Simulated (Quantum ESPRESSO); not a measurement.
**Sb: workfunction calculation**

The run: workfunction calculation of Sb (2 atoms in the cell). Method and program: Kohn-Sham DFT of a periodic cell, PBE, PseudoDojo 0.4.1 SR PBE standard, no spin polarisation (Quantum ESPRESSO 7.5).

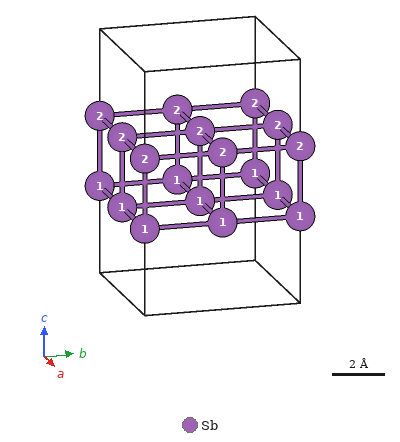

Fig. 1: The structure (ball-and-stick view of the 2 × 2 repeat of the cell, with the vacuum cut short, seen slightly off an axis; atoms are numbered from 1 in the order of the input).

Input file:
```
&CONTROL
  calculation = 'scf'
  prefix = 'pwscf'
  outdir = './tmp'
  pseudo_dir = './pseudo'
  tprnfor = .true.
  disk_io = 'low'
/
&SYSTEM
  ibrav = 0
  celldm(1) = 8
  nat = 2
  ntyp = 1
  ecutwfc = 80
  nbnd = 22
  occupations = 'smearing'
  smearing = 'gaussian'
  degauss = 0.02204959
/
&ELECTRONS
  conv_thr = 2d-09
  electron_maxstep = 150
  mixing_beta = 0.3
  mixing_mode = 'local-TF'
/
ATOMIC_SPECIES
Sb   121.7600 Sb.upf
CELL_PARAMETERS alat
  0.7401443069169   0.0000000000000   0.0000000000000
  0.0000000000000   0.7401443069169   0.0000000000000
  0.0000000000000   0.0000000000000   7.4077264085330
ATOMIC_POSITIONS crystal
Sb     0.0000000000    0.0000000000    0.2420100000
Sb     0.0000000000    0.0000000000    0.3319700000
K_POINTS automatic
9 9 1 0 0 0
```

File pp_density.in:
```
&INPUTPP
  prefix = 'pwscf'
  outdir = './tmp'
  filplot = 'density.dat'
  plot_num = 0
/
&PLOT
  nfile = 1
  filepp(1) = 'density.dat'
  iflag = 3
  output_format = 6
  fileout = 'density.cube'
/
```

File pp_potential.in:
```
&INPUTPP
  prefix = 'pwscf'
  outdir = './tmp'
  filplot = 'potential.dat'
  plot_num = 11
/
&PLOT
  nfile = 1
  filepp(1) = 'potential.dat'
  iflag = 3
  output_format = 6
  fileout = 'potential.cube'
/
```

File pp_elf.in:
```
&INPUTPP
  prefix = 'pwscf'
  outdir = './tmp'
  filplot = 'elf.dat'
  plot_num = 8
/
&PLOT
  nfile = 1
  filepp(1) = 'elf.dat'
  iflag = 3
  output_format = 6
  fileout = 'elf.cube'
/
```

Run on 2 threads of Arm Neoverse V2, 24 GiB of memory available, shared host.

Command:
```bash
OMP_NUM_THREADS=1 mpirun -n 2 pw.x -nk 2 -in pw.in > pw.out
OMP_NUM_THREADS=1 mpirun -n 1 pp.x -in pp_density.in > pp_density.out
OMP_NUM_THREADS=1 mpirun -n 1 pp.x -in pp_potential.in > pp_potential.out
OMP_NUM_THREADS=1 mpirun -n 1 pp.x -in pp_elf.in > pp_elf.out
```

Output:
```
This program is part of the open-source Quantum ESPRESSO suite
     for quantum simulation of materials; please cite
         "P. Giannozzi et al., J. Phys.:Condens. Matter 21 395502 (2009);
         "P. Giannozzi et al., J. Phys.:Condens. Matter 29 465901 (2017);
         "P. Giannozzi et al., J. Chem. Phys. 152 154105 (2020);
          URL
     in publications or presentations arising from this work. More details at

     Message from routine setup:
     using ibrav=0 with symmetry is DISCOURAGED, use correct ibrav instead

     K-points division:     npool     =       2
     Subspace diagonalization in iterative solution of the eigenvalue problem:
     a serial algorithm will be used

     G-vector sticks info
     --------------------
     sticks:   dense  smooth     PW     G-vecs:    dense   smooth      PW
     Sum         885     885    261               200789   200789   30993

     Using Slab Decomposition

     bravais-lattice index     =            0
     lattice parameter (alat)  =       8.0000  a.u.
     unit-cell volume          =    2077.7233 (a.u.)^3
     number of atoms/cell      =            2
     number of atomic types    =            1
     number of electrons       =        30.00
     number of Kohn-Sham states=           22
     kinetic-energy cutoff     =      80.0000  Ry
     charge density cutoff     =     320.0000  Ry
     scf convergence threshold =      2.0E-09
     mixing beta               =       0.3000
     number of iterations used =            8  local-TF  mixing
     Exchange-correlation= PBE
                           (   1   4   3   4   0   0   0)

     celldm(1)=   8.000000  celldm(2)=   0.000000  celldm(3)=   0.000000
     celldm(4)=   0.000000  celldm(5)=   0.000000  celldm(6)=   0.000000

     crystal axes: (cart. coord. in units of alat)
               a(1) = (   0.740144   0.000000   0.000000 )
               a(2) = (   0.000000   0.740144   0.000000 )
               a(3) = (   0.000000   0.000000   7.407726 )

     reciprocal axes: (cart. coord. in units 2 pi/alat)
               b(1) = (  1.351088  0.000000  0.000000 )
               b(2) = (  0.000000  1.351088  0.000000 )
               b(3) = (  0.000000  0.000000  0.134994 )

     PseudoPot. # 1 for Sb read from file:
     Sb.upf
     Pseudo is Norm-conserving + core correction, Zval = 15.0
     Generated using ONCVPSP code by D. R. Hamann
     Using radial grid of 1434 points,  6 beta functions with:
                l(1) =   0
                l(2) =   0
                l(3) =   1
                l(4) =   1
                l(5) =   2
                l(6) =   2

     atomic species   valence    mass     pseudopotential
     Sb               15.00   121.76000     Sb( 1.00)

      8 Sym. Ops. (no inversion) found

   Cartesian axes

     site n.     atom                  positions (alat units)
         1        Sb     tau(   1) = (   0.0000000   0.0000000   1.7927439  )
         2        Sb     tau(   2) = (   0.0000000   0.0000000   2.4591429  )

     number of k points=    15  Gaussian smearing, width (Ry)=  0.0220
                       cart. coord. in units 2pi/alat
        k(    1) = (   0.0000000   0.0000000   0.0000000), wk =   0.0246914
        k(    2) = (   0.0000000   0.1501209   0.0000000), wk =   0.0987654
        k(    3) = (   0.0000000   0.3002418   0.0000000), wk =   0.0987654
        k(    4) = (   0.0000000   0.4503626   0.0000000), wk =   0.0987654
        k(    5) = (   0.0000000   0.6004835   0.0000000), wk =   0.0987654
        k(    6) = (   0.1501209   0.1501209   0.0000000), wk =   0.0987654
        k(    7) = (   0.1501209   0.3002418   0.0000000), wk =   0.1975309
        k(    8) = (   0.1501209   0.4503626   0.0000000), wk =   0.1975309
        k(    9) = (   0.1501209   0.6004835   0.0000000), wk =   0.1975309
        k(   10) = (   0.3002418   0.3002418   0.0000000), wk =   0.0987654
        k(   11) = (   0.3002418   0.4503626   0.0000000), wk =   0.1975309
        k(   12) = (   0.3002418   0.6004835   0.0000000), wk =   0.1975309
        k(   13) = (   0.4503626   0.4503626   0.0000000), wk =   0.0987654
        k(   14) = (   0.4503626   0.6004835   0.0000000), wk =   0.1975309
        k(   15) = (   0.6004835   0.6004835   0.0000000), wk =   0.0987654

     Dense  grid:   200789 G-vectors     FFT dimensions: (  36,  36, 360)

     Initial potential from superposition of free atoms

     starting charge      29.9989, renormalised to      30.0000

     negative rho (up, down):  1.852E-05 0.000E+00
     Starting wfcs are   18 randomized atomic wfcs +    4 random wfcs

     Self-consistent Calculation

     iteration #  1     ecut=    80.00 Ry     beta= 0.30
     Davidson diagonalization with overlap
     ethr =  1.00E-02,  avg # of iterations =  8.1

     Threshold (ethr) on eigenvalues was too large:
     Diagonalizing with lowered threshold

     Davidson diagonalization with overlap
     ethr =  5.12E-05,  avg # of iterations = 10.5

     total energy              =    -363.79957050 Ry
     estimated scf accuracy    <       0.01548759 Ry

     iteration #  2     ecut=    80.00 Ry     beta= 0.30
     Davidson diagonalization with overlap
     ethr =  5.16E-05,  avg # of iterations =  1.7

     negative rho (up, down):  1.696E-06 0.000E+00

     total energy              =    -363.79673517 Ry
     estimated scf accuracy    <       0.01076386 Ry

     iteration #  3     ecut=    80.00 Ry     beta= 0.30
     Davidson diagonalization with overlap
     ethr =  3.59E-05,  avg # of iterations =  6.1

     total energy              =    -363.79747570 Ry
     estimated scf accuracy    <       0.00106879 Ry

     iteration #  4     ecut=    80.00 Ry     beta= 0.30
     Davidson diagonalization with overlap
     ethr =  3.56E-06,  avg # of iterations =  7.5

     total energy              =    -363.79730060 Ry
     estimated scf accuracy    <       0.00063099 Ry

     iteration #  5     ecut=    80.00 Ry     beta= 0.30
     Davidson diagonalization with overlap
     ethr =  2.10E-06,  avg # of iterations =  5.5

     negative rho (up, down):  3.475E-05 0.000E+00

     total energy              =    -363.79735316 Ry
     estimated scf accuracy    <       0.00033324 Ry

     iteration #  6     ecut=    80.00 Ry     beta= 0.30
     Davidson diagonalization with overlap
     ethr =  1.11E-06,  avg # of iterations =  8.1

     negative rho (up, down):  2.417E-03 0.000E+00

     total energy              =    -363.79737430 Ry
     estimated scf accuracy    <       0.00020679 Ry

     iteration #  7     ecut=    80.00 Ry     beta= 0.30
     Davidson diagonalization with overlap
     ethr =  6.89E-07,  avg # of iterations =  5.7

     negative rho (up, down):  2.734E-03 0.000E+00

     total energy              =    -363.79734981 Ry
     estimated scf accuracy    <       0.00014173 Ry

     iteration #  8     ecut=    80.00 Ry     beta= 0.30
     Davidson diagonalization with overlap
     ethr =  4.72E-07,  avg # of iterations =  5.9

     negative rho (up, down):  4.389E-03 0.000E+00

     total energy              =    -363.79738266 Ry
     estimated scf accuracy    <       0.00010903 Ry

     iteration #  9     ecut=    80.00 Ry     beta= 0.30
     Davidson diagonalization with overlap
     ethr =  3.63E-07,  avg # of iterations =  7.1

     negative rho (up, down):  1.645E-03 0.000E+00

     total energy              =    -363.79732543 Ry
     estimated scf accuracy    <       0.00006189 Ry

     iteration # 10     ecut=    80.00 Ry     beta= 0.30
     Davidson diagonalization with overlap
     ethr =  2.06E-07,  avg # of iterations =  8.7

     negative rho (up, down):  1.740E-03 0.000E+00

     total energy              =    -363.79734390 Ry
     estimated scf accuracy    <       0.00000907 Ry

     iteration # 11     ecut=    80.00 Ry     beta= 0.30
     Davidson diagonalization with overlap
     ethr =  3.02E-08,  avg # of iterations =  3.2

     negative rho (up, down):  3.479E-04 0.000E+00

     total energy              =    -363.79734657 Ry
     estimated scf accuracy    <       0.00000498 Ry

     iteration # 12     ecut=    80.00 Ry     beta= 0.30
     Davidson diagonalization with overlap
     ethr =  1.66E-08,  avg # of iterations =  6.9

     negative rho (up, down):  2.386E-04 0.000E+00

     total energy              =    -363.79734651 Ry
     estimated scf accuracy    <       0.00000088 Ry

     iteration # 13     ecut=    80.00 Ry     beta= 0.30
     Davidson diagonalization with overlap
     ethr =  2.92E-09,  avg # of iterations =  4.0

     negative rho (up, down):  2.060E-05 0.000E+00

     total energy              =    -363.79734675 Ry
     estimated scf accuracy    <       0.00000010 Ry

     iteration # 14     ecut=    80.00 Ry     beta= 0.30
     Davidson diagonalization with overlap
     ethr =  3.18E-10,  avg # of iterations =  7.1

     negative rho (up, down):  6.889E-06 0.000E+00

     total energy              =    -363.79734676 Ry
     estimated scf accuracy    <          8.3E-09 Ry

     iteration # 15     ecut=    80.00 Ry     beta= 0.30
     Davidson diagonalization with overlap
     ethr =  2.77E-11,  avg # of iterations =  3.9

     End of self-consistent calculation

          k = 0.0000 0.0000 0.0000 ( 25101 PWs)   bands (ev):

   -30.2599 -30.2484 -30.2393 -30.1258 -30.1258 -30.0917 -30.0861 -30.0640
   -30.0635 -30.0635 -13.2556 -11.2702  -5.1672  -0.9337   2.1733   2.1733
     2.2310   2.6942   2.7784   3.2696   3.4659   3.7693

          k = 0.0000 0.1501 0.0000 ( 25139 PWs)   bands (ev):

   -30.2575 -30.2337 -30.2273 -30.1316 -30.1253 -30.0964 -30.0907 -30.0682
   -30.0631 -30.0584 -13.0840 -11.0958  -5.0027  -0.7570   0.3743   2.0402
     2.3394   2.4143   2.8849   2.9670   3.4589   3.6530

          k = 0.0000 0.3002 0.0000 ( 25135 PWs)   bands (ev):

   -30.2551 -30.2000 -30.1925 -30.1462 -30.1241 -30.1083 -30.1023 -30.0801
   -30.0621 -30.0411 -12.5842 -10.5834  -4.5413  -2.2594  -0.6202  -0.2157
     2.8046   2.9499   3.4399   3.5312   4.0147   4.2064

          k = 0.0000 0.4504 0.0000 ( 25157 PWs)   bands (ev):

   -30.2530 -30.1754 -30.1630 -30.1448 -30.1229 -30.1217 -30.1155 -30.0937
   -30.0611 -30.0147 -11.8300  -9.7931  -4.6479  -3.7817  -2.9519   0.5552
     3.4454   3.4858   4.2762   4.3325   4.5136   4.9070

          k = 0.0000 0.6005 0.0000 ( 25136 PWs)   bands (ev):

   -30.2516 -30.1738 -30.1631 -30.1307 -30.1241 -30.1219 -30.1136 -30.1025
   -30.0604 -29.9936 -11.1064  -8.9965  -6.1264  -4.5546  -3.2337   1.3480
     2.5127   3.9712   4.8942   5.2843   5.8034   5.8738

          k = 0.1501 0.1501 0.0000 ( 25154 PWs)   bands (ev):

   -30.2508 -30.2232 -30.2145 -30.1313 -30.1309 -30.1013 -30.0954 -30.0679
   -30.0677 -30.0536 -12.9125 -10.9213  -4.8384  -0.5805   0.4368   0.6499
     2.0262   2.4087   2.5980   3.0788   3.1557   3.6500

          k = 0.1501 0.3002 0.0000 ( 25176 PWs)   bands (ev):

   -30.2449 -30.1855 -30.1854 -30.1457 -30.1299 -30.1135 -30.1073 -30.0797
   -30.0668 -30.0381 -12.4126 -10.4086  -4.3779  -2.0962  -0.4610  -0.0412
     1.0266   2.7293   3.1340   3.6333   3.7202   4.2061

          k = 0.1501 0.4504 0.0000 ( 25146 PWs)   bands (ev):

   -30.2419 -30.1624 -30.1590 -30.1386 -30.1284 -30.1272 -30.1208 -30.0932
   -30.0657 -30.0134 -11.6581  -9.6174  -4.4839  -3.6192  -2.7884   0.7285
     1.7069   3.4219   3.6685   4.4563   4.5295   4.6997

          k = 0.1501 0.6005 0.0000 ( 25112 PWs)   bands (ev):

   -30.2403 -30.1731 -30.1459 -30.1364 -30.1296 -30.1276 -30.1073 -30.1020
   -30.0650 -29.9930 -10.9337  -8.8191  -5.9625  -4.3915  -3.0740   1.5151
     2.3096   2.6905   4.0535   5.0821   5.4678   5.9921

          k = 0.3002 0.3002 0.0000 ( 25140 PWs)   bands (ev):

   -30.2282 -30.1587 -30.1507 -30.1449 -30.1434 -30.1265 -30.1200 -30.0789
   -30.0784 -30.0279 -11.9123  -9.8946  -3.9207  -1.8125  -1.4040  -0.2560
     0.2584   0.6000   3.6647   4.1876   4.2841   4.7621

          k = 0.3002 0.4504 0.0000 ( 25104 PWs)   bands (ev):

   -30.2194 -30.1609 -30.1431 -30.1412 -30.1344 -30.1184 -30.1165 -30.0921
   -30.0775 -30.0091 -11.1560  -9.0997  -4.0190  -3.1706  -2.3301  -0.8899
     0.7511   1.3176   4.1595   4.9817   5.0801   5.2557

          k = 0.3002 0.6005 0.0000 ( 25089 PWs)   bands (ev):

   -30.2161 -30.1715 -30.1510 -30.1437 -30.1419 -30.1028 -30.1008 -30.0872
   -30.0767 -29.9912 -10.4275  -8.2933  -5.4973  -3.9302  -2.6371  -0.2640
     1.3373   2.1496   3.1839   5.0928   5.5339   6.0460

          k = 0.4504 0.4504 0.0000 ( 25040 PWs)   bands (ev):

   -30.2032 -30.1597 -30.1588 -30.1569 -30.1497 -30.0910 -30.0906 -30.0824
   -30.0764 -29.9996 -10.3936  -8.2938  -3.4506  -3.2682  -2.3308  -1.9247
    -1.2916   2.0484   4.3292   4.6945   5.8766   5.9157

          k = 0.4504 0.6005 0.0000 ( 25004 PWs)   bands (ev):

   -30.1964 -30.1698 -30.1673 -30.1596 -30.1580 -30.0995 -30.0900 -30.0561
   -30.0550 -29.9875  -9.6524  -7.4630  -4.8366  -3.2810  -2.7734  -1.8082
    -0.9831   2.8371   3.0281   3.9986   4.7298   6.1816

          k = 0.6005 0.6005 0.0000 ( 24984 PWs)   bands (ev):

   -30.1873 -30.1783 -30.1700 -30.1685 -30.1684 -30.0986 -30.0986 -30.0320
   -30.0270 -29.9817  -8.8851  -6.5756  -4.3013  -4.2201  -2.7927  -2.6171
    -1.3501   1.7534   3.4711   3.6135   4.8346   5.1098

     the Fermi energy is    -1.0159 ev

!    total energy              =    -363.79734675 Ry
     estimated scf accuracy    <          1.4E-09 Ry
     smearing contrib. (-TS)   =      -0.00346329 Ry
     internal energy E=F+TS    =    -363.79388346 Ry

     The total energy is F=E-TS. E is the sum of the following terms:
     one-electron contribution =   -2365.43211801 Ry
     hartree contribution      =    1186.04049723 Ry
     xc contribution           =     -90.92880320 Ry
     ewald contribution        =     906.52654052 Ry

     convergence has been achieved in  15 iterations

     Forces acting on atoms (cartesian axes, Ry/au):

     atom    1 type  1   force =     0.00000000    0.00000000   -0.00140625
     atom    2 type  1   force =     0.00000000    0.00000000    0.00140625

     Total force =     0.001989     Total SCF correction =     0.000073

=------------------------------------------------------------------------------=
   JOB DONE.
=------------------------------------------------------------------------------=
```

File pp_density.out:
```
This program is part of the open-source Quantum ESPRESSO suite
     for quantum simulation of materials; please cite
         "P. Giannozzi et al., J. Phys.:Condens. Matter 21 395502 (2009);
         "P. Giannozzi et al., J. Phys.:Condens. Matter 29 465901 (2017);
         "P. Giannozzi et al., J. Chem. Phys. 152 154105 (2020);
          URL
     in publications or presentations arising from this work. More details at

     ./tmp/pwscf.save/

     IMPORTANT: XC functional enforced from input :
     Exchange-correlation= PBE
                           (   1   4   3   4   0   0   0)
     Any further DFT definition will be discarded
     Please, verify this is what you really want

     G-vector sticks info
     --------------------
     sticks:   dense  smooth     PW     G-vecs:    dense   smooth      PW
     Sum         885     885    261               200789   200789   30993

     Using Slab Decomposition

     Calling punch_plot, plot_num =   0
     Writing data to file  density.dat
     Reading data from file  density.dat

     Writing data to be plotted to file density.cube
     Plot Type: 3D                     Output format: Gaussian cube

=------------------------------------------------------------------------------=
   JOB DONE.
=------------------------------------------------------------------------------=
```

File pp_potential.out:
```
This program is part of the open-source Quantum ESPRESSO suite
     for quantum simulation of materials; please cite
         "P. Giannozzi et al., J. Phys.:Condens. Matter 21 395502 (2009);
         "P. Giannozzi et al., J. Phys.:Condens. Matter 29 465901 (2017);
         "P. Giannozzi et al., J. Chem. Phys. 152 154105 (2020);
          URL
     in publications or presentations arising from this work. More details at

     ./tmp/pwscf.save/

     IMPORTANT: XC functional enforced from input :
     Exchange-correlation= PBE
                           (   1   4   3   4   0   0   0)
     Any further DFT definition will be discarded
     Please, verify this is what you really want

     G-vector sticks info
     --------------------
     sticks:   dense  smooth     PW     G-vecs:    dense   smooth      PW
     Sum         885     885    261               200789   200789   30993

     Using Slab Decomposition

     Calling punch_plot, plot_num =  11
     Writing data to file  potential.dat
     Reading data from file  potential.dat

     Writing data to be plotted to file potential.cube
     Plot Type: 3D                     Output format: Gaussian cube

=------------------------------------------------------------------------------=
   JOB DONE.
=------------------------------------------------------------------------------=
```

File pp_elf.out:
```
This program is part of the open-source Quantum ESPRESSO suite
     for quantum simulation of materials; please cite
         "P. Giannozzi et al., J. Phys.:Condens. Matter 21 395502 (2009);
         "P. Giannozzi et al., J. Phys.:Condens. Matter 29 465901 (2017);
         "P. Giannozzi et al., J. Chem. Phys. 152 154105 (2020);
          URL
     in publications or presentations arising from this work. More details at

     ./tmp/pwscf.save/

     IMPORTANT: XC functional enforced from input :
     Exchange-correlation= PBE
                           (   1   4   3   4   0   0   0)
     Any further DFT definition will be discarded
     Please, verify this is what you really want

     G-vector sticks info
     --------------------
     sticks:   dense  smooth     PW     G-vecs:    dense   smooth      PW
     Sum         885     885    261               200789   200789   30993

     Using Slab Decomposition

     Calling punch_plot, plot_num =   8
     Message from routine do_elf_kin:
     elf/kin + US not fully implemented
     Writing data to file  elf.dat
     Reading data from file  elf.dat

     Writing data to be plotted to file elf.cube
     Plot Type: 3D                     Output format: Gaussian cube

=------------------------------------------------------------------------------=
   JOB DONE.
=------------------------------------------------------------------------------=
```

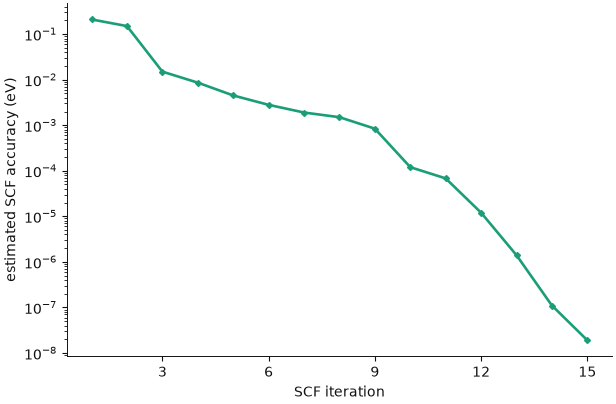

Fig. 2: Convergence of the self-consistent field: estimated SCF accuracy against the iteration. The field takes 15 iterations in all.

Summary:

```csv
quantity,value
outcome,converged
electrons treated,30
free energy,−4949.7151 eV
"work function, top face",3.78 eV
"work function, bottom face",3.78 eV
Fermi energy of the self-consistent step,−1.016 eV
gap on the k-point mesh,none (metallic)
work function (upper face),3.78 eV
largest force (length of the vector),0.036 eV/Å
wall time,2.1 min (CPU time 4 min)
peak memory,0.76 GiB
```

The settings depart from the standard set-up of this series, which can bear on the numbers. Notes on the run: negative rho.
